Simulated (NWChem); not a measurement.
# Run report: CH$_{6}$Ge$_{2}$, energy and gradient calculation (part 1 of 2)

The run: energy and gradient calculation of CH$_{6}$Ge$_{2}$. Method and program: HF/3-21G, RHF (NWChem 7.3.0).

The geometry comes from this level: PBE0-D4/def2-TZVP.

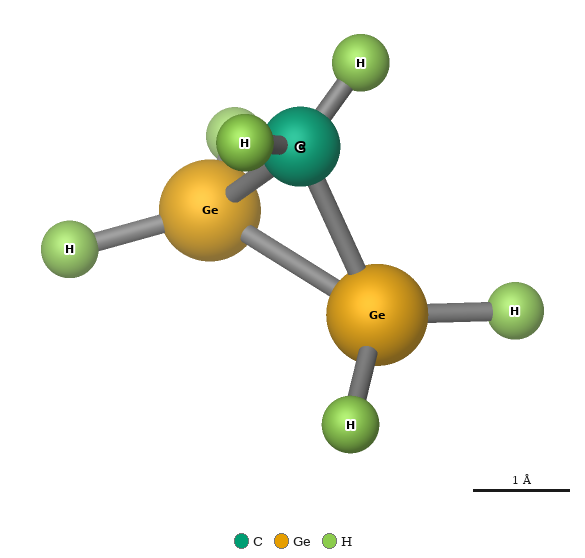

The structure as given in the input (ball-and-stick view, seen at a tilt). Sticks mark near contacts. Bond lengths as drawn: C–Ge 1.99 Å, C–H 1.09 Å, Ge–Ge 2.35 Å and Ge–H 1.53 Å.

### Key numbers

```csv
quantity,value
outcome,converged
total energy,−4171.754883 hartree
basis functions,65
largest force,0.544 eV/Å
HOMO,−8.63 eV
LUMO,2.90 eV
dipole moment,0.04 D
hardware,"1 thread of Intel Xeon @ 2.50GHz (Skylake/Cascade Lake), 16 GiB of memory available, shared host"
wall time,11 s
peak memory,0.1 GiB
```

### Input
```
start ch6ge2
memory total 2200 mb
charge 0
geometry noautosym nocenter noautoz
C     -0.673400     0.173500    -0.763800
Ge     1.068700     0.755400    -0.009100
Ge    -0.312200    -0.958100     0.827500
H     -1.497600     0.876400    -0.684600
H     -0.645700    -0.320800    -1.730500
H      1.087800     2.146400     0.627300
H      2.301600     0.440100    -0.858200
H     -0.012100    -2.431100     0.543500
H     -1.228500    -0.728200     2.030800
end
basis spherical bse
* library 3-21G
end
scf
thresh 1e-08
maxiter 80
end
task scf gradient
```

Launched with:
```bash
nwchem ch6ge2.nw > ch6ge2.out
```

### What the program printed
```
Northwest Computational Chemistry Package (NWChem) 7.3.0
             --------------------------------------------------------

           Job information
           ---------------

    nwchem branch   = 7.3.0
    use scalapack   = T
    input           = ch6ge2.nw
    prefix          = ch6ge2.
    data base       = ./ch6ge2.db
    status          = startup
    nproc           =        1

           Memory information
           ------------------

    heap     =     72089598 doubles =      550.0 Mbytes
    stack    =     72089595 doubles =      550.0 Mbytes
    global   =    144179200 doubles =     1100.0 Mbytes (distinct from heap & stack)
    total    =    288358393 doubles =     2200.0 Mbytes
    verify   = yes
    hardfail = no

           Directory information
           ---------------------

  0 permanent = .
  0 scratch   = .

                                NWChem Input Module
                                -------------------

 Scaling coordinates for geometry "geometry" by  1.889725989
 (inverse scale =  0.529177249)

                             Geometry "geometry" -> ""
                             -------------------------

 Output coordinates in angstroms (scale by  1.889725989 to convert to a.u.)

  No.       Tag          Charge          X              Y              Z
 ---- ---------------- ---------- -------------- -------------- --------------
    1 C                    6.0000    -0.67340000     0.17350000    -0.76380000
    2 Ge                  32.0000     1.06870000     0.75540000    -0.00910000
    3 Ge                  32.0000    -0.31220000    -0.95810000     0.82750000
    4 H                    1.0000    -1.49760000     0.87640000    -0.68460000
    5 H                    1.0000    -0.64570000    -0.32080000    -1.73050000
    6 H                    1.0000     1.08780000     2.14640000     0.62730000
    7 H                    1.0000     2.30160000     0.44010000    -0.85820000
    8 H                    1.0000    -0.01210000    -2.43110000     0.54350000
    9 H                    1.0000    -1.22850000    -0.72820000     2.03080000

      Atomic Mass
      -----------

      C                 12.000000
      Ge                73.921900
      H                  1.007825

 Effective nuclear repulsion energy (a.u.)     434.6401363234

            Nuclear Dipole moment (a.u.)
            ----------------------------
        X                 Y               Z
 ---------------- ---------------- ----------------
    38.1216313402   -10.3228171852    40.6939263559

            XYZ format geometry
            -------------------
     9
 geometry
 C                    -0.67340000     0.17350000    -0.76380000
 Ge                    1.06870000     0.75540000    -0.00910000
 Ge                   -0.31220000    -0.95810000     0.82750000
 H                    -1.49760000     0.87640000    -0.68460000
 H                    -0.64570000    -0.32080000    -1.73050000
 H                     1.08780000     2.14640000     0.62730000
 H                     2.30160000     0.44010000    -0.85820000
 H                    -0.01210000    -2.43110000     0.54350000
 H                    -1.22850000    -0.72820000     2.03080000

 ==============================================================================
                                internuclear distances
 ------------------------------------------------------------------------------
       center one      |      center two      | atomic units |  angstroms
 ------------------------------------------------------------------------------
    2 Ge               |   1 C                |     3.75247  |     1.98572
    3 Ge               |   1 C                |     3.75253  |     1.98575
    3 Ge               |   2 Ge               |     4.44904  |     2.35433
    4 H                |   1 C                |     2.05246  |     1.08612
    5 H                |   1 C                |     2.05243  |     1.08610
    6 H                |   2 Ge               |     2.89088  |     1.52979
    7 H                |   2 Ge               |     2.89099  |     1.52985
    8 H                |   3 Ge               |     2.89100  |     1.52985
    9 H                |   3 Ge               |     2.89097  |     1.52983
 ------------------------------------------------------------------------------
                         number of included internuclear distances:          9
 ==============================================================================

 ==============================================================================
                                 internuclear angles
 ------------------------------------------------------------------------------
        center 1       |       center 2       |       center 3       |  degrees
 ------------------------------------------------------------------------------
    2 Ge               |   1 C                |   3 Ge               |    72.71
    2 Ge               |   1 C                |   4 H                |   116.64
    2 Ge               |   1 C                |   5 H                |   116.70
    3 Ge               |   1 C                |   4 H                |   116.64
    3 Ge               |   1 C                |   5 H                |   116.70
    4 H                |   1 C                |   5 H                |   112.26
    2 Ge               |   1 C                |   3 Ge               |    72.71
    1 C                |   2 Ge               |   6 H                |   115.82
    1 C                |   2 Ge               |   7 H                |   115.83
    3 Ge               |   2 Ge               |   6 H                |   121.42
    3 Ge               |   2 Ge               |   7 H                |   121.33
    6 H                |   2 Ge               |   7 H                |   114.09
    3 Ge               |   1 C                |   2 Ge               |    72.71
    1 C                |   3 Ge               |   8 H                |   115.82
    1 C                |   3 Ge               |   9 H                |   115.83
    2 Ge               |   3 Ge               |   8 H                |   121.31
    2 Ge               |   3 Ge               |   9 H                |   121.43
    8 H                |   3 Ge               |   9 H                |   114.09
 ------------------------------------------------------------------------------
                            number of included internuclear angles:         18
 ==============================================================================

 Summary of "ao basis" -> "" (spherical)
 ------------------------------------------------------------------------------
       Tag                 Description            Shells   Functions and Types
 ---------------- ------------------------------  ------  ---------------------
 *                           3-21G                    on all atoms

                      Basis "ao basis" -> "ao basis" (spherical)
                      -----
  [basis functions not shown]

 Summary of "ao basis" -> "ao basis" (spherical)
 ------------------------------------------------------------------------------
       Tag                 Description            Shells   Functions and Types
 ---------------- ------------------------------  ------  ---------------------
 C                           3-21G                   5        9   3s2p
 Ge                          3-21G                  10       22   5s4p1d
 H                           3-21G                   2        2   2s

                                 NWChem SCF Module
                                 -----------------

  ao basis        = "ao basis"
  functions       =    65
  atoms           =     9
  closed shells   =    38
  open shells     =     0
  charge          =   0.00
  wavefunction    = RHF
  input vectors   = atomic
  output vectors  = ./ch6ge2.movecs
  use symmetry    = F
  symmetry adapt  = F

 Summary of "ao basis" -> "ao basis" (spherical)
 ------------------------------------------------------------------------------
       Tag                 Description            Shells   Functions and Types
 ---------------- ------------------------------  ------  ---------------------
 C                           3-21G                   5        9   3s2p
 Ge                          3-21G                  10       22   5s4p1d
 H                           3-21G                   2        2   2s

 Forming initial guess at       0.1s

      Superposition of Atomic Density Guess
      -------------------------------------

 Sum of atomic energies:       -4171.00224025

      Non-variational initial energy
      ------------------------------

 Total energy =   -4172.456891
 1-e energy   =   -6690.151451
 2-e energy   =    2083.054423
 HOMO         =      -0.226249
 LUMO         =       0.049496

 Starting SCF solution at       0.5s

 ----------------------------------------------
         Quadratically convergent ROHF

 Convergence threshold     :          1.000E-08
 Maximum no. of iterations :           80
 Final Fock-matrix accuracy:          1.000E-10
 ----------------------------------------------

              iter       energy          gnorm     gmax       time
             ----- ------------------- --------- --------- --------
                 1    -4171.7266130005  5.29D-01  1.40D-01      1.0
                 2    -4171.7516493640  1.89D-01  5.54D-02      1.5
                 3    -4171.7548800703  5.16D-03  1.42D-03      2.7
                 4    -4171.7548834843  1.97D-05  5.20D-06      4.7
                 5    -4171.7548834844  4.51D-09  1.33D-09      8.0

       Final RHF  results
       ------------------

         Total SCF energy =  -4171.754883484376
      One-electron energy =  -6690.141636948125
      Two-electron energy =   2083.746617140330
 Nuclear repulsion energy =    434.640136323419

        Time for solution =      7.5s

             Final eigenvalues
             -----------------

              1
    1 -402.6924
    2 -402.6922
    3  -51.9201
    4  -51.9199
    5  -45.9319
    6  -45.9314
    7  -45.9313
    8  -45.9312
    9  -45.9311
   10  -45.9310
   11  -11.1603
   12   -7.1437
   13   -7.1437
   14   -5.0999
   15   -5.0991
   16   -5.0973
   17   -5.0972
   18   -5.0954
   19   -5.0953
   20   -1.5503
   21   -1.5486
   22   -1.5464
   23   -1.5460
   24   -1.5458
   25   -1.5430
   26   -1.5429
   27   -1.5428
   28   -1.5418
   29   -1.5414
   30   -0.9395
   31   -0.7140
   32   -0.6619
   33   -0.5772
   34   -0.5112
   35   -0.4751
   36   -0.4646
   37   -0.3699
   38   -0.3171
   39    0.1065
   40    0.1521
   41    0.1679
   42    0.2056
   43    0.2080
   44    0.2537
   45    0.3131
   46    0.3305
   47    0.3564
   48    0.3902

                       ROHF Final Molecular Orbital Analysis
                       -------------------------------------

 Vector   29  Occ=2.000000D+00  E=-1.541424D+00
              MO Center=  3.8D-01, -9.8D-02,  4.1D-01, r^2= 1.6D+00
   Bfn.  Coefficient  Atom+Function         Bfn.  Coefficient  Atom+Function
  ----- ------------  ---------------      ----- ------------  ---------------
    29      0.572880  2 Ge d  0              51     -0.420157  3 Ge d  0
    49     -0.357793  3 Ge d -2              27      0.340073  2 Ge d -2
    50     -0.300509  3 Ge d -1              53      0.293965  3 Ge d  2
    28      0.222934  2 Ge d -1

 Vector   30  Occ=2.000000D+00  E=-9.395030D-01
              MO Center= -5.0D-01,  1.3D-01, -5.7D-01, r^2= 1.5D+00
   Bfn.  Coefficient  Atom+Function         Bfn.  Coefficient  Atom+Function
  ----- ------------  ---------------      ----- ------------  ---------------
     6      0.571886  1 C  s                  1     -0.191945  1 C  s
     2      0.172782  1 C  s

 Vector   31  Occ=2.000000D+00  E=-7.140163D-01
              MO Center=  3.4D-02, -1.2D-02,  2.5D-02, r^2= 3.8D+00
   Bfn.  Coefficient  Atom+Function         Bfn.  Coefficient  Atom+Function
  ----- ------------  ---------------      ----- ------------  ---------------
    19     -0.271524  2 Ge s                 41     -0.271516  3 Ge s
     6      0.255253  1 C  s                 15      0.177130  2 Ge s
    37      0.177125  3 Ge s                 23     -0.174692  2 Ge s
    45     -0.174684  3 Ge s

 Vector   32  Occ=2.000000D+00  E=-6.619474D-01
              MO Center=  3.8D-01, -1.0D-01,  4.1D-01, r^2= 4.6D+00
   Bfn.  Coefficient  Atom+Function         Bfn.  Coefficient  Atom+Function
  ----- ------------  ---------------      ----- ------------  ---------------
    19      0.278260  2 Ge s                 41     -0.278271  3 Ge s
    23      0.255977  2 Ge s                 45     -0.255991  3 Ge s
    15     -0.189460  2 Ge s                 37      0.189468  3 Ge s
```
